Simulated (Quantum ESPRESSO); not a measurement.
# The (001) face of hcp Ti (7-atom slab): surface electronic structure, part 3 of 3

How far below the vacuum do the levels of the (001) face of hcp Ti (7-atom slab) lie, and where along the normal do they sit?

Quantum ESPRESSO 7.5; DFT, PBEsol, plane waves, ultrasoft GBRV pseudopotentials, scalar-relativistic.

So far, work function, upper face (eV): step 4 (planar potential and vacuum level) 4.47.

### Step 5. Bands by layer

The bands are solved at chosen points on the fixed potential, and their plane-wave coefficients give each state's share by layer.

File bands.in:

```
&control
  calculation = 'bands'
  prefix = 'pes'
  outdir = './tmp'
  pseudo_dir = './pp'
  verbosity = 'high'
/
&system
  ibrav = 0
  nat = 7
  ntyp = 1
  ecutwfc = 40.0
  ecutrho = 200.0
  occupations = 'smearing'
  nbnd = 50
  smearing = 'fd'
  degauss = 0.00367
/
&electrons
  conv_thr = 4.2e-08
  mixing_beta = 0.3
  electron_maxstep = 120
  mixing_mode = 'local-TF'
  diago_full_acc = .true.
/
ATOMIC_SPECIES
Ti 47.8670 ti_pbesol_v1.4.uspp.F.UPF
CELL_PARAMETERS angstrom
 2.951000090 0.000000000 0.000000000
 1.475500050 2.555639860 0.000000000
 0.000000000 0.000000000 28.049713310
ATOMIC_POSITIONS crystal
Ti 0.000000000 0.000000000 0.741143250
Ti 0.666666670 0.666666670 0.665890490
Ti 0.000000000 0.000000000 0.583481020
Ti 0.666666670 0.666666670 0.500000000
Ti 0.000000000 0.000000000 0.416518980
Ti 0.666666670 0.666666670 0.334109510
Ti 0.000000000 0.000000000 0.258856750
K_POINTS crystal
48
 -0.33333333 0.33333333 0.00000000 1
 -0.36666667 0.31666667 0.00000000 1
 -0.40000000 0.30000000 0.00000000 1
 -0.43333333 0.28333333 0.00000000 1
 -0.46666667 0.26666667 0.00000000 1
 0.50000000 0.25000000 0.00000000 1
 ! [... 40 more points ...]
 -0.36666667 0.26666667 0.00000000 1
 -0.35000000 0.30000000 0.00000000 1
```

Command:

```
OMP_NUM_THREADS=1 mpirun -n 4 pw.x -nk 4 -in bands.in > bands.out
```

Output:

```text
[banner, memory and clock lines left out]
Program PWSCF v.7.5 starts

          URL

     Atomic positions and unit cell read from directory:
     ./tmp/pes.save/

     Message from routine setup:
     using ibrav=0 with symmetry is DISCOURAGED, use correct ibrav instead

     G-vector sticks info

     bravais-lattice index     =            0
     lattice parameter (alat)  =       5.5766  a.u.
     unit-cell volume          =    1427.5585 (a.u.)^3
     number of atoms/cell      =            7
     number of atomic types    =            1
     number of electrons       =        84.00
     number of Kohn-Sham states=           50
     kinetic-energy cutoff     =      40.0000  Ry
     charge density cutoff     =     200.0000  Ry
     Exchange-correlation= SLA  PW   PSX  PSC
                           (   1   4  10   8   0   0   0)

     celldm(1)=   5.576582  celldm(2)=   0.000000  celldm(3)=   0.000000
     celldm(4)=   0.000000  celldm(5)=   0.000000  celldm(6)=   0.000000

     crystal axes: (cart. coord. in units of alat)
               a(1) = (   1.000000   0.000000   0.000000 )
               a(2) = (   0.500000   0.866025   0.000000 )
               a(3) = (   0.000000   0.000000   9.505155 )

     reciprocal axes: (cart. coord. in units 2 pi/alat)
               b(1) = (  1.000000 -0.577351  0.000000 )
               b(2) = (  0.000000  1.154701  0.000000 )
               b(3) = (  0.000000  0.000000  0.105206 )

     PseudoPot. # 1 for Ti read from file:
     ./pp/ti_pbesol_v1.4.uspp.F.UPF
     Pseudo is Ultrasoft + core correction, Zval = 12.0
     Generated by new atomic code, or converted to UPF format
     Using radial grid of  851 points,  6 beta functions with:
                l(1) =   0
                l(2) =   0
                l(3) =   1
                l(4) =   1
                l(5) =   2
                l(6) =   2
     Q(r) pseudized with  6 coefficients,  rinner =    1.000   1.000   1.000
                                                       1.000   1.000

     atomic species   valence    mass     pseudopotential
     Ti               12.00    47.86700     Ti( 1.00)

     12 Sym. Ops. (no inversion) found

                                    s                        frac. trans.

      isym =  1     identity

 cryst.   s( 1) = (     1          0          0      )
                  (     0          1          0      )
                  (     0          0          1      )

 cart.    s( 1) = (  1.0000000  0.0000000  0.0000000 )
                  (  0.0000000  1.0000000  0.0000000 )
                  (  0.0000000  0.0000000  1.0000000 )

      isym =  2     180 deg rotation - cart. axis [0,1,0]

 cryst.   s( 2) = (    -1          0          0      )
                  (    -1          1          0      )
                  (     0          0         -1      )

 cart.    s( 2) = ( -1.0000000  0.0000000  0.0000000 )
                  (  0.0000000  1.0000000  0.0000000 )
                  (  0.0000000  0.0000000 -1.0000000 )

      isym =  3     120 deg rotation - cryst. axis [0,0,1]

 cryst.   s( 3) = (    -1          1          0      )
                  (    -1          0          0      )
                  (     0          0          1      )

 cart.    s( 3) = ( -0.5000000 -0.8660258  0.0000000 )
                  (  0.8660250 -0.5000000  0.0000000 )
                  (  0.0000000  0.0000000  1.0000000 )

      isym =  4     120 deg rotation - cryst. axis [0,0,-1]

 cryst.   s( 4) = (     0         -1          0      )
                  (     1         -1          0      )
                  (     0          0          1      )

 cart.    s( 4) = ( -0.5000000  0.8660258  0.0000000 )
                  ( -0.8660250 -0.5000000  0.0000000 )
                  (  0.0000000  0.0000000  1.0000000 )

      isym =  5     180 deg rotation - cryst. axis [1,-1,0]

 cryst.   s( 5) = (     1         -1          0      )
[...]
cart.    s( 5) = (  0.5000000 -0.8660258  0.0000000 )
[...]
isym =  6     180 deg rotation - cryst. axis [2,1,0]

 cryst.   s( 6) = (     0          1          0      )
[...]
cart.    s( 6) = (  0.5000000  0.8660258  0.0000000 )
[...]
isym =  7     inv. 180 deg rotation - cart. axis [0,0,1]

 cryst.   s( 7) = (     1          0          0      )
[...]
cart.    s( 7) = (  1.0000000  0.0000000  0.0000000 )
[...]
isym =  8     inv. 180 deg rotation - cart. axis [1,0,0]

 cryst.   s( 8) = (    -1          0          0      )
[...]
cart.    s( 8) = ( -1.0000000  0.0000000  0.0000000 )
[...]
isym =  9     inv.  60 deg rotation - cryst. axis [0,0,1]

 cryst.   s( 9) = (     0         -1          0      )
[...]
cart.    s( 9) = ( -0.5000000  0.8660258  0.0000000 )
[...]
isym = 10     inv.  60 deg rotation - cryst. axis [0,0,-1]

 cryst.   s(10) = (    -1          1          0      )
[...]
cart.    s(10) = ( -0.5000000 -0.8660258  0.0000000 )
[...]
isym = 11     inv. 180 deg rotation - cryst. axis [0,1,0]

 cryst.   s(11) = (     0          1          0      )
                  (     1          0          0      )
                  (     0          0          1      )

 cart.    s(11) = (  0.5000000  0.8660258  0.0000000 )
                  (  0.8660250 -0.5000000  0.0000000 )
                  (  0.0000000  0.0000000  1.0000000 )

      isym = 12     inv. 180 deg rotation - cryst. axis [1,1,0]

 cryst.   s(12) = (     1         -1          0      )
                  (     0         -1          0      )
                  (     0          0          1      )

 cart.    s(12) = (  0.5000000 -0.8660258  0.0000000 )
                  ( -0.8660250 -0.5000000  0.0000000 )
                  (  0.0000000  0.0000000  1.0000000 )

   Cartesian axes

     site n.     atom                  positions (alat units)
         1        Ti     tau(   1) = (   0.0000000   0.0000000   7.0446815  )
         2        Ti     tau(   2) = (   1.0000000   0.5773500   6.3293923  )
         3        Ti     tau(   3) = (   0.0000000   0.0000000   5.5460775  )
         4        Ti     tau(   4) = (   1.0000000   0.5773500   4.7525775  )
         5        Ti     tau(   5) = (   0.0000000   0.0000000   3.9590775  )
         6        Ti     tau(   6) = (   1.0000000   0.5773500   3.1757627  )
         7        Ti     tau(   7) = (   0.0000000   0.0000000   2.4604735  )

   Crystallographic axes

     site n.     atom                  positions (cryst. coord.)
         1        Ti     tau(   1) = (  0.0000000  0.0000000  0.7411433  )
[...]
Dynamical RAM for           local pot:       0.00 MB

     Dynamical RAM for          nlocal pot:      11.73 MB

     Dynamical RAM for                qrad:       1.14 MB

     Dynamical RAM for          rho,v,vnew:       6.56 MB

     Dynamical RAM for           G-vectors:       4.29 MB

     Dynamical RAM for          h,s,v(r/c):       0.46 MB

     Dynamical RAM for          <psi|beta>:       0.10 MB

     Dynamical RAM for                 psi:       9.31 MB

     Dynamical RAM for                hpsi:       9.31 MB

     Dynamical RAM for                spsi:       9.31 MB

     Dynamical RAM for      wfcinit/wfcrot:       9.36 MB

     Dynamical RAM for           addusdens:      51.13 MB

     Check: negative core charge=   -0.000005

     The potential is recalculated from file :
     ./tmp/pes.save/charge-density

     negative rho (up, down):  8.327E-03 0.000E+00
     Starting wfcs are   70 randomized atomic wfcs

     Band Structure Calculation
     Davidson diagonalization with overlap

     Computing kpt #:     1  of    12 on this pool

     Computing kpt #:     2  of    12 on this pool

     Computing kpt #:     3  of    12 on this pool

     Computing kpt #:     4  of    12 on this pool

     Computing kpt #:     5  of    12 on this pool

     Computing kpt #:     6  of    12 on this pool

     Computing kpt #:     7  of    12 on this pool

     Computing kpt #:     8  of    12 on this pool
     c_bands:  1 eigenvalues not converged

     Computing kpt #:     9  of    12 on this pool
     c_bands:  1 eigenvalues not converged

     Computing kpt #:    10  of    12 on this pool
     c_bands:  1 eigenvalues not converged

     Computing kpt #:    11  of    12 on this pool
     c_bands:  1 eigenvalues not converged

     Computing kpt #:    12  of    12 on this pool

     ethr =  5.00E-11,  avg # of iterations = 81.8

     End of band structure calculation

          k =-0.3333 0.5774 0.0000 (  6060 PWs)   bands (ev):

   -50.6855 -50.6855 -50.6602 -50.6027 -50.6026 -50.4691 -50.4691 -27.2955
   -27.2828 -27.2820 -27.2666 -27.2172 -27.2152 -27.2107 -27.2091 -27.1769
   -27.0915 -27.0846 -27.0583 -27.0305 -26.9675 -26.9608 -26.8980 -26.8951
   -26.8105 -26.7973 -26.7578 -26.7508   4.1272   4.1684   4.3624   4.4330
     4.4788   4.4890   4.5051   4.5954   4.5977   4.6108   4.6685   5.0272
     5.0755   5.6638   5.7822   5.8033   5.9497   5.9624   5.9642   5.9997
     6.1613   6.1833

          k =-0.3667 0.5774 0.0000 (  6080 PWs)   bands (ev):

   -50.6859 -50.6859 -50.6606 -50.6029 -50.6029 -50.4693 -50.4693 -27.2973
   -27.2904 -27.2795 -27.2729 -27.2242 -27.2234 -27.2078 -27.1928 -27.1687
   -27.0919 -27.0809 -27.0593 -27.0248 -26.9685 -26.9595 -26.8960 -26.8921
   -26.8091 -26.7966 -26.7573 -26.7506   4.1222   4.1522   4.3083   4.3686
     4.4333   4.4336   4.5215   4.5565   4.5662   4.6921   4.7480   5.0428
     5.1041   5.6442   5.7591   5.8098   5.9426   5.9609   5.9781   6.0238
     6.1866   6.2122

          k =-0.4000 0.5774 0.0000 (  6062 PWs)   bands (ev):

   -50.6872 -50.6872 -50.6620 -50.6040 -50.6035 -50.4699 -50.4699 -27.3021
   -27.3019 -27.2835 -27.2786 -27.2337 -27.2322 -27.1994 -27.1746 -27.1509
   -27.0896 -27.0738 -27.0584 -27.0111 -26.9704 -26.9560 -26.8897 -26.8845
   -26.8052 -26.7944 -26.7558 -26.7499   4.1093   4.1180   4.2210   4.2415
[...]
6.2500   6.2819

          k =-0.4333 0.5774 0.0000 (  6080 PWs)   bands (ev):

[...]
6.3321   6.3701

          k =-0.4667 0.5774 0.0000 (  6092 PWs)   bands (ev):

[...]
6.4232   6.4657

          k = 0.5000-0.0000 0.0000 (  6074 PWs)   bands (ev):

[...]
6.5175   6.5634

          k = 0.4667-0.0000 0.0000 (  6068 PWs)   bands (ev):

[...]
6.6083   6.6608

          k = 0.4333 0.0000 0.0000 (  6078 PWs)   bands (ev):

[...]
6.6840   6.7550

          k = 0.4000-0.0000 0.0000 (  6094 PWs)   bands (ev):

[...]
6.6975   6.8144

          k = 0.3667-0.0000 0.0000 (  6111 PWs)   bands (ev):

[...]
6.7060   6.8730

          k = 0.3333 0.0000 0.0000 (  6107 PWs)   bands (ev):

[...]
6.7494   6.9256

          k = 0.3000-0.0000 0.0000 (  6125 PWs)   bands (ev):

[...]
6.7843   6.9522

          k = 0.2667-0.0000 0.0000 (  6151 PWs)   bands (ev):

[...]
6.8153   6.9338

          k = 0.2333 0.0000 0.0000 (  6153 PWs)   bands (ev):

[...]
6.8293   6.8831

          k = 0.2000-0.0000 0.0000 (  6151 PWs)   bands (ev):

[...]
6.7826   6.8729

          k = 0.1667-0.0000 0.0000 (  6143 PWs)   bands (ev):

[...]
k = 0.1333 0.0000 0.0000 (  6157 PWs)   bands (ev):

[...]
k = 0.1000-0.0000 0.0000 (  6161 PWs)   bands (ev):

[...]
k = 0.0667-0.0000 0.0000 (  6169 PWs)   bands (ev):

[...]
k = 0.0333 0.0000 0.0000 (  6143 PWs)   bands (ev):

[...]
k = 0.0000 0.0000 0.0000 (  6131 PWs)   bands (ev):

[...]
k = 0.0278-0.0160 0.0000 (  6159 PWs)   bands (ev):

[...]
k = 0.0556-0.0321 0.0000 (  6157 PWs)   bands (ev):

[...]
k = 0.0833-0.0481 0.0000 (  6161 PWs)   bands (ev):

[...]
k = 0.1111-0.0642 0.0000 (  6147 PWs)   bands (ev):

[...]
k = 0.1389-0.0802 0.0000 (  6142 PWs)   bands (ev):

[...]
k = 0.1667-0.0962 0.0000 (  6136 PWs)   bands (ev):

[...]
k = 0.3056-0.1764 0.0000 (  6098 PWs)   bands (ev):

[...]
k = 0.3333-0.1925 0.0000 (  6092 PWs)   bands (ev):

[...]
k = 0.3611-0.2085 0.0000 (  6092 PWs)   bands (ev):

[...]
k = 0.3889-0.2245 0.0000 (  6086 PWs)   bands (ev):

[...]
k = 0.4167-0.2406 0.0000 (  6092 PWs)   bands (ev):

[...]
k = 0.4444-0.2566 0.0000 (  6084 PWs)   bands (ev):

[...]
k = 0.4722-0.2726 0.0000 (  6088 PWs)   bands (ev):

[...]
k = 0.5000-0.2887 0.0000 (  6096 PWs)   bands (ev):

[...]
k =-0.4833 0.3175 0.0000 (  6080 PWs)   bands (ev):

[...]
k =-0.4667 0.3464 0.0000 (  6084 PWs)   bands (ev):

[...]
7.0850   7.1475

          k =-0.4500 0.3753 0.0000 (  6078 PWs)   bands (ev):

[...]
7.0354   7.0815

          k =-0.4333 0.4041 0.0000 (  6074 PWs)   bands (ev):

[...]
6.8696   6.9052

          k =-0.4167 0.4330 0.0000 (  6064 PWs)   bands (ev):

[...]
6.6966   6.7172

          k =-0.4000 0.4619 0.0000 (  6056 PWs)   bands (ev):

[...]
6.5352   6.5404

          k =-0.3833 0.4907 0.0000 (  6068 PWs)   bands (ev):

[...]
6.3855   6.3970

          k =-0.3667 0.5196 0.0000 (  6076 PWs)   bands (ev):

[...]
4.3333   4.4168   4.4699   4.5252   4.6051   4.7273   4.8519   5.0670
     5.2163   5.5627   5.7394   5.8216   5.9772   6.0219   6.0377   6.0451
     6.2644   6.2883

          k =-0.3500 0.5485 0.0000 (  6076 PWs)   bands (ev):

   -50.6859 -50.6859 -50.6606 -50.6029 -50.6028 -50.4693 -50.4693 -27.2975
   -27.2886 -27.2830 -27.2738 -27.2280 -27.2234 -27.2035 -27.1917 -27.1688
   -27.0927 -27.0805 -27.0597 -27.0241 -26.9688 -26.9593 -26.8963 -26.8920
   -26.8089 -26.7965 -26.7574 -26.7507   4.1198   4.1428   4.2800   4.3836
     4.4189   4.5029   4.5210   4.5217   4.5679   4.6770   4.7546   5.0390
     5.1120   5.6360   5.7583   5.8125   5.9593   5.9739   5.9845   6.0078
     6.1877   6.2129

     XML data file, pseudopotentials, collected wavefunctions

                                        0.00s GPU  (     959 calls)
```

Elapsed: 1.8 min, on 4 MPI ranks of Arm Neoverse V1, shared host.

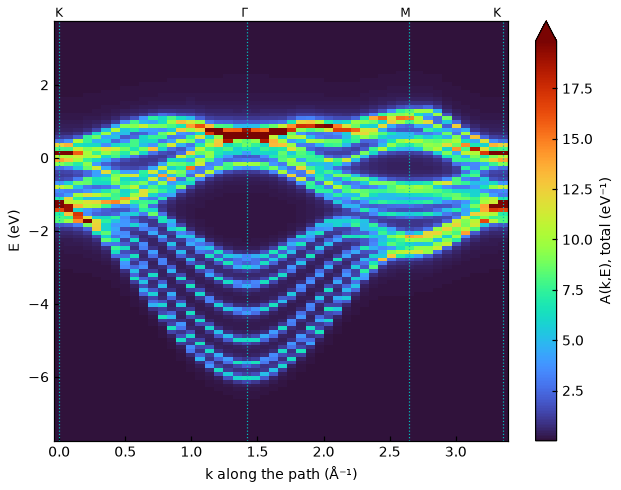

A(k,E), total over k along the path and E. Zero: Fermi level.

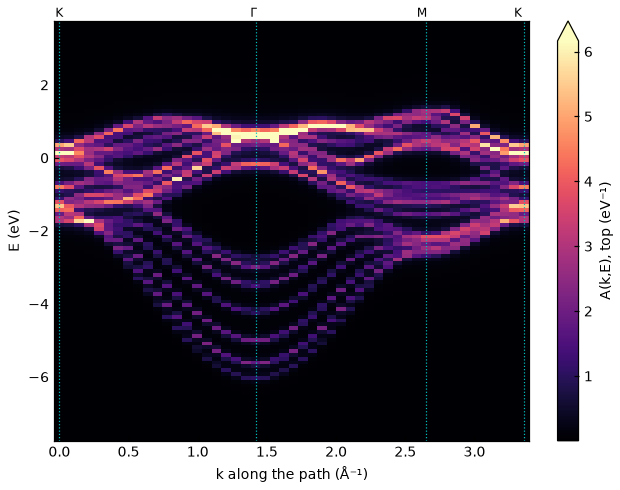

A(k,E), top over k along the path and E. Zero: Fermi level.

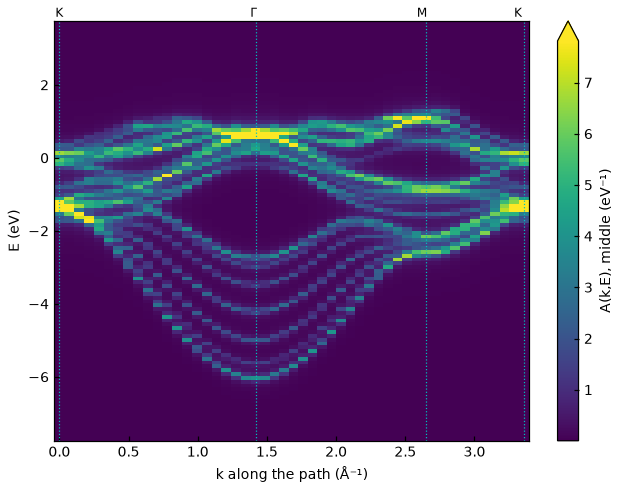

A(k,E), middle over k along the path and E. Zero: Fermi level.

Peaks of A(k,E) at the labelled points: for each region the eleven nearest the zero at most, each over 6 % of that point's highest, and the highest may be left out; weight and spread sum the levels within three half widths or 0.3 eV, so near peaks share levels. Peaks of the spectral function, the first 40 of 88 rows:

```csv
point,weight on,E (eV),A (1/eV),weight near the peak,rms spread of levels (eV)
K,total,-1.68,12.07,4,0.128
K,total,-1.34,25.61,9,0.092
K,total,-1.24,25.52,9,0.092
K,total,-0.78,11.07,2,0.024
K,total,-0.16,9.007,6,0.113
K,total,-0.04,15.28,7,0.117
K,total,0.12,24.64,9,0.161
K,total,0.34,13.74,6,0.097
K,top,-1.68,4.707,1.285,0.123
K,top,-1.36,6.448,1.846,0.086
K,top,-1.24,4.24,1.846,0.086
K,top,-0.78,4.463,0.835,0.024
K,top,-0.04,4.34,2.111,0.104
K,top,0.12,8.763,2.951,0.152
K,top,0.34,5.585,2.22,0.1
K,middle,-1.7,2.673,1.358,0.119
K,middle,-1.34,12.03,5.054,0.094
K,middle,-1.24,16.37,5.054,0.094
K,middle,-0.78,2.077,0.32,0.024
K,middle,-0.18,4.952,2.097,0.111
K,middle,-0.04,6.215,2.668,0.127
K,middle,0.12,6.874,2.972,0.157
K,middle,0.34,2.454,1.506,0.085
Γ,total,-6.04,6.4,1,0
Γ,total,-5.64,6.442,1,0
Γ,total,-5,6.247,1,0
Γ,total,-4.2,6.372,1,0
Γ,total,-3.48,6.508,1,0
Γ,total,-2.98,6.671,2,0.122
Γ,total,-2.74,6.535,2,0.122
Γ,total,-0.18,9.845,2,0.03
Γ,total,0.2,8.242,2,0.063
Γ,total,0.34,9.364,8,0.139
Γ,total,0.6,38.42,12,0.114
Γ,top,-6.04,1.024,0.156,0
Γ,top,-5.64,2.246,0.352,0
Γ,top,-5,2.038,0.327,0
Γ,top,-4.2,1.697,0.266,0
Γ,top,-3.48,2.124,0.327,0
Γ,top,-2.98,2.436,0.552,0.114
```

States with weight above 0.08 nearest the zero at K of the zone, within the window kept, -6.0 to 1.3 eV (levels that the program groups as degenerate share a row):

```csv
E (eV),"weight, total","weight, top","weight, middle"
-0.76,1.00,0.41,0.17
-0.17,1.00,0.18,0.64
-0.06,1.00,0.28,0.41
-0.04,1.00,0.27,0.42
0.11,1.00,0.18,0.63
0.12,1.00,0.49,0.02
0.12,1.00,0.49,0.02
0.16,1.00,0.23,0.53
0.32,1.00,0.45,0.10
0.34,1.00,0.39,0.20
```

States with weight above 0.08 nearest the zero at Γ of the zone, within the window kept, -6.0 to 1.3 eV (levels that the program groups as degenerate share a row):

```csv
E (eV),"weight, total","weight, top","weight, middle"
-0.21,1.00,0.41,0.13
-0.15,1.00,0.46,0.06
0.21,1.00,0.04,0.90
0.33,1.00,0.21,0.52
0.55,2.00,0.68,0.61
0.59,2.00,0.73,0.50
0.60,2.00,0.70,0.58
0.66,2.00,0.67,0.64
0.72,1.00,0.28,0.30
0.75,1.00,0.18,0.55
```

States with weight above 0.08 nearest the zero at M of the zone, within the window kept, -6.0 to 1.3 eV (levels that the program groups as degenerate share a row):

```csv
E (eV),"weight, total","weight, top","weight, middle"
-1.05,1.00,0.36,0.23
-0.91,1.00,0.07,0.84
-0.81,1.00,0.12,0.71
-0.72,1.00,0.26,0.37
0.30,1.00,0.41,0.14
0.41,1.00,0.42,0.13
0.47,1.00,0.24,0.47
0.62,1.00,0.40,0.15
1.01,1.00,0.10,0.78
1.06,1.00,0.25,0.49
```

### Step 6. Outcome

| Property | Result |
| --- | --- |
| work function | 4.47 eV |
| states held at the top | 0.12 eV at K (49 % on each face); 0.12 eV at K (49 % on each face); -0.15 eV at Γ (46 % on each face) |

In words: The Fermi level of the (001) face of hcp Ti (7-atom slab) lies 4.47 eV below the vacuum. 3 levels of weight over 0.3 between −3.0 and 3.0 eV at the labelled points keep to the outer layers (over 36 % in the top region, under 6 % in the middle), as surface states do (in so thin a slab a quantum-well level with a node in the middle can look the same); of these the nearest to the zero is at 0.12 eV (K), an empty state that only inverse or two-photon photoemission would see. Small or evenly spaced maxima in the DOS and spectra can be ripples of the k-mesh or the slab's few quantum-well levels. The slab's own atoms span 13.5 Å, so bulk bands appear as a few quantum-well levels, and states of the two faces can mix.

[Logs are printed without paths, hosts, clocks, repeated set-up lines and the standing remarks that a program may print on its own settings, such as how far it seeks lower states.]

[Hosts, paths, dates, database ids (printed as entryN), source tags and the programs' standing remarks are cut or masked in the printed files.]

[Maps of the electrostatic potential energy from the unnamed code leave out the sawtooth potential of an applied field or a dipole correction, so their vacuum need not be flat; work functions include it.]
